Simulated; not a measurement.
# Sb10Se3: a short molecular-dynamics run

A trajectory of Sb10Se3, a partly substituted structure with 13 atoms that was not relaxed first: 30 steps of 3 fs at constant energy, with velocities drawn for 300 K.

Method: DFT PBE, plane waves, PAW, scalar-relativistic, no spin polarisation.

## (1) The structure to begin with

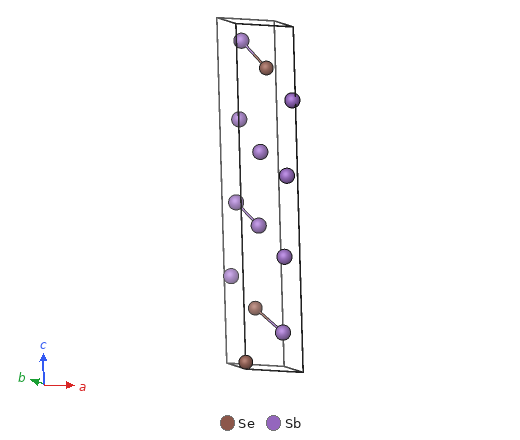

Start, viewed slightly off an axis; selenium brown, antimony purple. Each atom of the cell is drawn once.

Structure file:

```xyz
13
Lattice="4.2083 0.0010 0.0093 -2.1033 3.6457 0.0073 -2.0495 1.2958 24.7691" Properties=species:S:1:pos:R:3 pbc="T T T"
Se    0.0163    4.9229   24.7779
Sb    2.3294    1.3701    2.1593
Sb   -2.0678    3.6951   22.8255
Se    0.0015    2.5642    3.6936
Se    0.0505    2.6125   21.0654
Sb   -2.0960    3.7420    5.7874
Sb    2.3037    1.2973   18.9692
Sb    2.2095    1.3308    7.6407
Sb   -1.9890    3.7517   17.1367
Sb    0.0157    2.4384    9.6744
Sb   -0.1150    2.5282   14.9921
Sb   -1.9077    3.5018   11.1533
Sb    2.1275    1.3688   13.4963
```

## (2) Dynamics

input.yaml

```yaml
crystal:
  lattice:
    - [4.208281, 0.00101, 0.009254]
    - [-2.103266, 3.645749, 0.00731]
    - [-2.049542, 1.295802, 24.769065]
  atoms:
    - { symbol: Se, position: [0.987896, 0.994726, 0.999696] }
    - { symbol: Sb, position: [0.768092, 0.34474, 0.086788] }
    - { symbol: Sb, position: [0.300156, 0.686018, 0.921218] }
    - { symbol: Se, position: [0.397857, 0.650352, 0.148781] }
    - { symbol: Se, position: [0.63306, 0.414246, 0.850113] }
    - { symbol: Sb, position: [0.087111, 0.943438, 0.233343] }
    - { symbol: Sb, position: [0.961942, 0.083495, 0.765457] }
    - { symbol: Sb, position: [0.802678, 0.255303, 0.308103] }
    - { symbol: Sb, position: [0.255585, 0.783188, 0.691531] }
    - { symbol: Sb, position: [0.458675, 0.529987, 0.390256] }
    - { symbol: Sb, position: [0.506358, 0.478323, 0.604945] }
    - { symbol: Sb, position: [0.165922, 0.800523, 0.449993] }
    - { symbol: Sb, position: [0.861544, 0.181672, 0.54451] }
kpoints:
  mp_grid: { grid: [4, 4, 1] }
magnetization:
  spin_polarized: false
scf:
  occupations: { method: fermi_dirac, width: 0.05 }
hamiltonian:
  pseudopotentials: { kind: paw }
  xc: pbe
basis:
  ecutwfc: 420
md:
  timestep: 3.0
  n_steps: 30
  ensemble: nve
  temperature: 300.0
  initial_velocities: maxwell_boltzmann
  seed: 585155
```

Run with:

```console
$ dft run input.yaml --threads 2 --pin off --max-ram 2560MiB --backend cpu --events-out ev --progress --plain --runs-dir out
```

What it wrote (excerpt; [...] marks lines left out):

```text
Warning: md: disabling space-group detection — thermal motion breaks the input geometry's symmetry, so no spatial operation reduces the k-mesh or symmetrises the density; time reversal is kept, so that k and −k are solved as one point where they differ and the mesh holds both, and exact [...]
Warning: RAYON_NUM_THREADS=2 ignored (pool sized by the plan → 2); use --threads N
[...]
Pseudopotentials: kind: paw
Pseudopotential: Se, paw, valence charge 16, recommended cutoff 420 eV (normal), Se.paw
Pseudopotential: Sb, paw, valence charge 15, recommended cutoff 420 eV (normal), Sb.paw
Functional definition: PBE
[...]
Crystal: 13 atoms, lattice volume = 380.072 Å³
Basis set: ecut = 420 eV, 7355 PW (Γ), exchange–correlation on 60×60×360 points (8 copies of the dense FFT grid, shifted against one another)
Bands: 119, of which v1, the nominal top of the filled ones, is band 99 counted from 1 (98 counted from 0)
Symmetry: 1 space group operations
k-points: 10 of 16 (time reversal used)
[...]
SCF iter   1: F=—  HF=-81252.089442 eV  |F-HF|=—  |Δ(HF+E_count)|=         —  Δρ=2.71e-3  dr2=1.40e0  ethr=1.77e-3  ⟨swp⟩=6.0  Hψ=4432  notcnv=0  defer=32
[...]
md step     0: t =     0.00 fs  T =   300.0 K  F+E_penalty+E_count = -81252.03056839 eV  E_kin = 0.465336 eV  conserved = -81251.56523240 eV  (14 SCF iters)
[...]
SCF iter   8: F=—  HF=-81252.009122 eV  |F-HF|=—  |Δ(HF+E_count)|=   7.87e-9  Δρ=1.42e-6  dr2=6.38e-8  ethr=1.55e-10  ⟨swp⟩=2.0  Hψ=1901  notcnv=0
```

## (3) The log goes on

Output, continued (excerpt; [...] marks lines left out):

```text
SCF iter   9: F=—  HF=-81252.009122 eV  |F-HF|=—  |Δ(HF+E_count)|=   8.24e-9  Δρ=7.90e-7  dr2=1.73e-8  ethr=3.22e-11  ⟨swp⟩=2.1  Hψ=2153  notcnv=0
[...]
md step     1: t =     3.00 fs  T =   286.2 K  F+E_penalty+E_count = -81252.00912162 eV  E_kin = 0.443897 eV  conserved = -81251.56522450 eV  (10 SCF iters)
[...]
md step     8: t =    24.00 fs  T =   377.0 K  F+E_penalty+E_count = -81252.15044529 eV  E_kin = 0.584825 eV  conserved = -81251.56562050 eV  (4 SCF iters)
[...]
md step    15: t =    45.00 fs  T =   621.5 K  F+E_penalty+E_count = -81252.53018313 eV  E_kin = 0.963977 eV  conserved = -81251.56620632 eV  (3 SCF iters)
[...]
md step    22: t =    66.00 fs  T =   733.0 K  F+E_penalty+E_count = -81252.70355213 eV  E_kin = 1.137036 eV  conserved = -81251.56651633 eV  (3 SCF iters)
[...]
md step    30: t =    90.00 fs  T =   564.5 K  F+E_penalty+E_count = -81252.44153826 eV  E_kin = 0.875678 eV  conserved = -81251.56586033 eV  (11 SCF iters)
SCF converged after 11 iterations
Free energy (F): -81252.441538 eV
[...]
E sigma→0 (E₀):  -81252.430652 eV
Entropy (-TS):   -0.021772 eV (-1.675 meV/atom)
Fermi energy:    9.560887 eV
[...]
--- Forces (eV/Å), atoms counted from 1 ---
  atom   1  Se     0.34426695     0.41729144    -0.26023533
  atom   2  Sb     0.02728250     0.21445710    -0.20178234
  atom   3  Sb     0.18934951     0.09935091     1.01920843
  atom   4  Se    -0.24509987    -0.51297301    -0.11387983
  atom   5  Se    -0.28719186    -0.22642486    -0.29711667
  atom   6  Sb    -0.09301313    -0.63166546    -1.45338886
  atom   7  Sb     0.47509031     0.39089359     1.43882245
  atom   8  Sb     0.03400851     0.54687085     1.10561752
[...]
--- MD trajectory: 30 steps, t = 0.0 → 90.0 fs ---
  final state: T = 564.5 K   F+E_penalty+E_count = -81252.44153826 eV   E_kin = 0.875678 eV
  conserved energy: peak-to-peak 1.292e-3 eV (9.940e-5 eV/atom) over 90.0 fs
```

Wall time 4.6 min (2 threads of an x86-64 CPU, shared host); peak memory 1.3 GiB.

## (4) Frames and traces

The trajectory, every 2 steps (energies from step 0); msd is the mean square displacement from the start, the centre of mass held:

```
time (fs)  T (K)  potential energy change (meV/atom)  total energy change (meV/atom)  msd Sb (Å²)  msd Se (Å²)
      0.0    300                                 0.0                            0.00        0.000        0.000
      6.0    280                                 2.4                            0.00        0.000        0.000
     12.0    289                                 1.3                           -0.01        0.001        0.001
     18.0    323                                -2.8                           -0.02        0.002        0.002
     24.0    377                                -9.2                           -0.03        0.003        0.004
     30.0    444                               -17.2                           -0.04        0.005        0.006
     36.0    517                               -25.9                           -0.06        0.008        0.009
     42.0    588                               -34.5                           -0.07        0.012        0.012
     48.0    652                               -42.0                           -0.08        0.016        0.016
     54.0    700                               -47.8                           -0.09        0.021        0.020
     60.0    728                               -51.2                           -0.10        0.028        0.025
     66.0    733                               -51.8                           -0.10        0.035        0.030
     72.0    715                               -49.6                           -0.09        0.044        0.035
     78.0    676                               -44.9                           -0.08        0.052        0.041
     84.0    623                               -38.6                           -0.07        0.061        0.048
     90.0    565                               -31.6                           -0.05        0.070        0.055
```

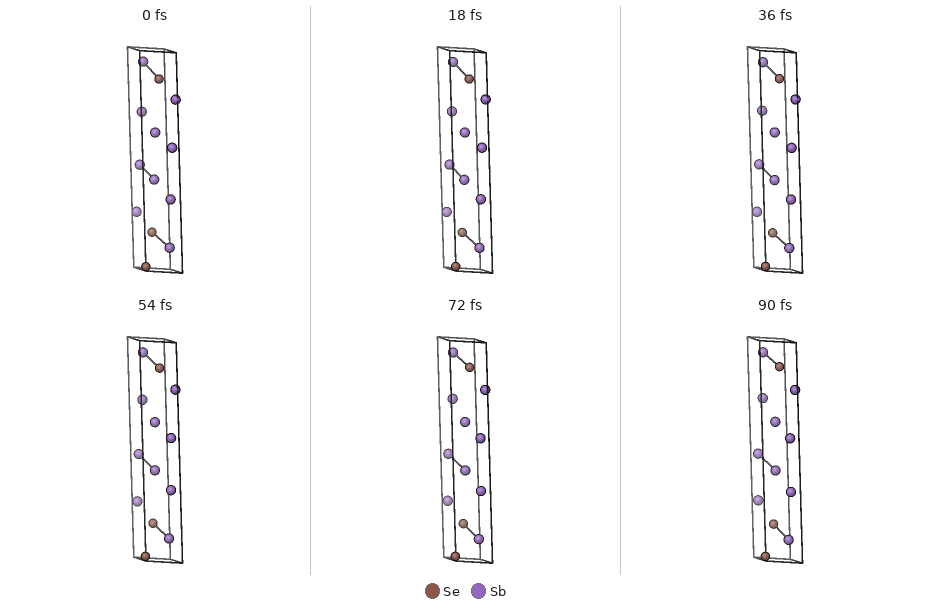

The system at six times, viewed slightly off an axis. Each atom of the cell is drawn once. Atoms are followed across the cell's faces. Sticks are the contacts of the first frame, kept unless stretched by 40 %.

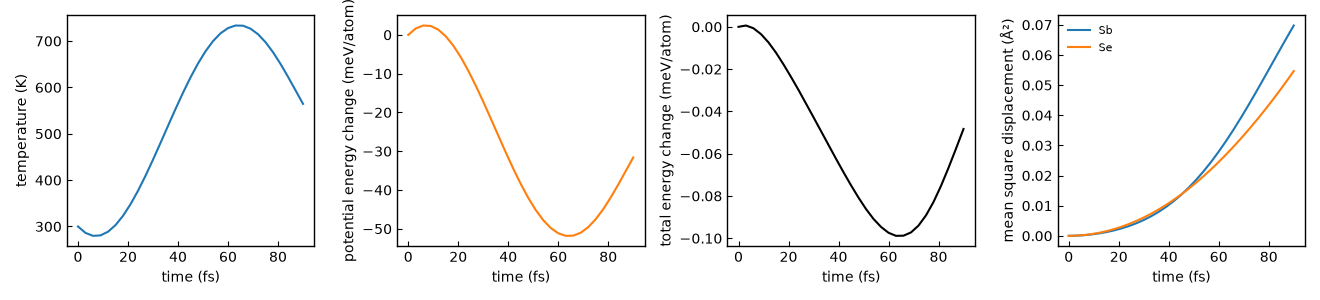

Traces against time; each panel has its own scale.

## (5) Frames from the trajectory

Positions (Å) and forces (eV/Å):

```xyz
13
Lattice="4.208 0.001 0.009 -2.103 3.646 0.007 -2.050 1.296 24.769" Properties=species:S:1:pos:R:3:forces:R:3 pbc="T T T" time_fs=12.0 T=289 dE=0.0174
Se    0.005    4.894   24.792    0.001    0.189   -0.133
Sb    2.324    1.346    2.158   -0.306    0.041   -0.743
Sb   -2.076    3.697   22.802    0.104    0.094    0.039
Se    0.017    2.591    3.672    0.327   -0.195   -0.278
Se    0.064    2.626   21.063   -0.013   -0.224    0.939
Sb   -2.081    3.748    5.768    0.200    0.025    1.602
Sb    2.307    1.300   18.989   -0.482    0.099   -1.226
Sb    2.231    1.317    7.662   -0.266   -0.212   -1.947
Sb   -1.981    3.773   17.160    0.141    0.046    1.426
Sb    0.028    2.406    9.659    1.062   -0.422   -0.321
Sb   -0.148    2.551   14.987    1.217    0.080    0.616
Sb   -1.923    3.507   11.159   -1.076    0.845    0.745
Sb    2.117    1.371   13.498   -0.907   -0.365   -0.718
13
Lattice="4.208 0.001 0.009 -2.103 3.646 0.007 -2.050 1.296 24.769" Properties=species:S:1:pos:R:3:forces:R:3 pbc="T T T" time_fs=24.0 T=377 dE=-0.1199
Se   -0.006    4.868   24.803    0.029    0.258   -0.155
Sb    2.316    1.322    2.149   -0.230    0.143   -0.836
Sb   -2.082    3.699   22.779    0.124    0.107    0.182
Se    0.038    2.615    3.646    0.240   -0.341   -0.158
Se    0.077    2.636   21.077   -0.057   -0.272    0.854
Sb   -2.064    3.754    5.766    0.230   -0.075    1.560
Sb    2.305    1.304   18.994   -0.486    0.185   -1.122
Sb    2.249    1.301    7.661   -0.325   -0.126   -1.985
Sb   -1.971    3.794   17.200    0.145   -0.036    1.256
Sb    0.053    2.370    9.640    0.647   -0.085    0.040
Sb   -0.168    2.575   14.989    1.136   -0.051    0.576
Sb   -1.951    3.523   11.173   -0.640    0.539    0.392
Sb    2.097    1.369   13.491   -0.814   -0.247   -0.605
13
Lattice="4.208 0.001 0.009 -2.103 3.646 0.007 -2.050 1.296 24.769" Properties=species:S:1:pos:R:3:forces:R:3 pbc="T T T" time_fs=33.0 T=480 dE=-0.2803
Se   -0.014    4.852   24.810    0.057    0.311   -0.161
Sb    2.308    1.305    2.135   -0.169    0.215   -0.879
Sb   -2.086    3.702   22.762    0.144    0.121    0.293
Se    0.057    2.629    3.624    0.166   -0.448   -0.074
Se    0.086    2.640   21.097   -0.102   -0.305    0.755
Sb   -2.049    3.759    5.777    0.267   -0.157    1.421
Sb    2.300    1.308   18.990   -0.461    0.257   -0.940
Sb    2.260    1.289    7.646   -0.368   -0.043   -1.890
Sb   -1.963    3.810   17.240    0.132   -0.115    1.038
Sb    0.077    2.341    9.626    0.333    0.159    0.267
Sb   -0.174    2.593   14.994    0.975   -0.172    0.466
Sb   -1.977    3.538   11.186   -0.326    0.307    0.135
Sb    2.075    1.366   13.482   -0.649   -0.130   -0.431
13
Lattice="4.208 0.001 0.009 -2.103 3.646 0.007 -2.050 1.296 24.769" Properties=species:S:1:pos:R:3:forces:R:3 pbc="T T T" time_fs=45.0 T=621 dE=-0.4996
Se   -0.024    4.835   24.817    0.105    0.377   -0.162
Sb    2.296    1.285    2.109   -0.094    0.292   -0.882
Sb   -2.090    3.707   22.744    0.173    0.141    0.456
Se    0.084    2.641    3.594    0.064   -0.569    0.010
Se    0.096    2.640   21.136   -0.174   -0.337    0.570
Sb   -2.026    3.763    5.805    0.323   -0.275    1.082
Sb    2.289    1.316   18.975   -0.374    0.357   -0.548
Sb    2.272    1.271    7.606   -0.414    0.092   -1.580
Sb   -1.950    3.830   17.302    0.075   -0.237    0.613
Sb    0.111    2.305    9.610   -0.028    0.434    0.459
Sb   -0.173    2.614   15.006    0.688   -0.327    0.260
Sb   -2.014    3.562   11.206    0.016    0.030   -0.143
Sb    2.040    1.360   13.465   -0.362    0.022   -0.133
13
Lattice="4.208 0.001 0.009 -2.103 3.646 0.007 -2.050 1.296 24.769" Properties=species:S:1:pos:R:3:forces:R:3 pbc="T T T" time_fs=57.0 T=717 dE=-0.6474
Se   -0.032    4.825   24.821    0.165    0.430   -0.166
Sb    2.282    1.268    2.072   -0.035    0.329   -0.809
Sb   -2.092    3.713   22.731    0.202    0.157    0.635
Se    0.112    2.643    3.564   -0.032   -0.644    0.047
Se    0.103    2.635   21.184   -0.244   -0.350    0.333
Sb   -2.000    3.764    5.845    0.356   -0.400    0.553
Sb    2.273    1.329   18.955   -0.208    0.450   -0.009
Sb    2.278    1.255    7.549   -0.429    0.244   -1.046
Sb   -1.937    3.848   17.372   -0.052   -0.359    0.050
Sb    0.145    2.274    9.599   -0.304    0.643    0.520
Sb   -0.164    2.632   15.021    0.383   -0.437    0.045
Sb   -2.052    3.586   11.223    0.262   -0.198   -0.326
Sb    2.001    1.354   13.447   -0.063    0.135    0.173
13
Lattice="4.208 0.001 0.009 -2.103 3.646 0.007 -2.050 1.296 24.769" Properties=species:S:1:pos:R:3:forces:R:3 pbc="T T T" time_fs=66.0 T=733 dE=-0.6730
Se   -0.036    4.822   24.821    0.215    0.454   -0.178
Sb    2.272    1.257    2.039   -0.005    0.325   -0.699
Sb   -2.091    3.719   22.725    0.217    0.160    0.771
Se    0.133    2.637    3.542   -0.098   -0.658    0.040
Se    0.106    2.627   21.224   -0.285   -0.344    0.139
Sb   -1.978    3.761    5.879    0.334   -0.492    0.040
Sb    2.260    1.341   18.939   -0.029    0.498    0.447
Sb    2.280    1.244    7.498   -0.397    0.360   -0.509
Sb   -1.928    3.858   17.424   -0.201   -0.432   -0.423
Sb    0.169    2.255    9.595   -0.457    0.756    0.495
Sb   -0.154    2.642   15.033    0.171   -0.478   -0.091
Sb   -2.078    3.603   11.234    0.395   -0.331   -0.404
Sb    1.972    1.351   13.435    0.142    0.183    0.374
13
Lattice="4.208 0.001 0.009 -2.103 3.646 0.007 -2.050 1.296 24.769" Properties=species:S:1:pos:R:3:forces:R:3 pbc="T T T" time_fs=78.0 T=676 dE=-0.5842
Se   -0.038    4.826   24.820    0.282    0.456   -0.211
Sb    2.258    1.247    1.987    0.018    0.284   -0.482
Sb   -2.089    3.729   22.726    0.218    0.145    0.926
Se    0.160    2.619    3.513   -0.176   -0.616   -0.016
Se    0.105    2.612   21.280   -0.309   -0.306   -0.107
Sb   -1.946    3.753    5.925    0.194   -0.594   -0.728
Sb    2.242    1.363   18.922    0.246    0.501    1.022
Sb    2.279    1.233    7.426   -0.251    0.489    0.312
Sb   -1.917    3.867   17.490   -0.441   -0.468   -1.024
Sb    0.196    2.238    9.594   -0.606    0.850    0.391
Sb   -0.139    2.651   15.047   -0.074   -0.482   -0.220
Sb   -2.109    3.621   11.245    0.523   -0.456   -0.440
Sb    1.933    1.349   13.422    0.376    0.198    0.576
13
Lattice="4.208 0.001 0.009 -2.103 3.646 0.007 -2.050 1.296 24.769" Properties=species:S:1:pos:R:3:forces:R:3 pbc="T T T" time_fs=90.0 T=565 dE=-0.4110
Se   -0.035    4.837   24.815    0.344    0.417   -0.260
Sb    2.244    1.239    1.931    0.027    0.214   -0.202
Sb   -2.084    3.740   22.737    0.189    0.099    1.019
Se    0.183    2.590    3.484   -0.245   -0.513   -0.114
Se    0.099    2.590   21.334   -0.287   -0.226   -0.297
Sb   -1.911    3.739    5.963   -0.093   -0.632   -1.453
Sb    2.227    1.390   18.918    0.475    0.391    1.439
Sb    2.275    1.229    7.358    0.034    0.547    1.106
Sb   -1.912    3.872   17.544   -0.644   -0.392   -1.469
Sb    0.216    2.230    9.598   -0.712    0.877    0.242
Sb   -0.125    2.655   15.059   -0.273   -0.441   -0.284
Sb   -2.134    3.635   11.250    0.618   -0.515   -0.420
Sb    1.899    1.349   13.415    0.566    0.173    0.694
```

## (6) Summary of results

```
                             quantity                          value
                               length               30 steps of 3 fs
     temperature, first and last step                  300 and 565 K
             temperature, second half  mean 676 K, from 565 to 733 K
        potential energy, second half    -45 meV/atom from the start
   largest change of the total energy                  0.10 meV/atom
mean square displacement, second half          Sb 0.039, Se 0.032 Å²
```

The temperature starts at 300 K and averages 676 K in the second half, where it ranges from 565 to 733 K; the start was no minimum (force components up to 1.7 eV/Å), and the potential energy that it sheds (45 meV/atom) turns into motion. The total energy strays from its start by at most 0.10 meV/atom, 0.2 % of the mean kinetic energy, which is good for a step of 3 fs. The farthest move is 0.43 Å, against a mean nearest distance of 2.9 Å at the start: no atom has changed site so far. A run of 90 fs with 13 atoms shows the motion but fixes no equilibrium value.
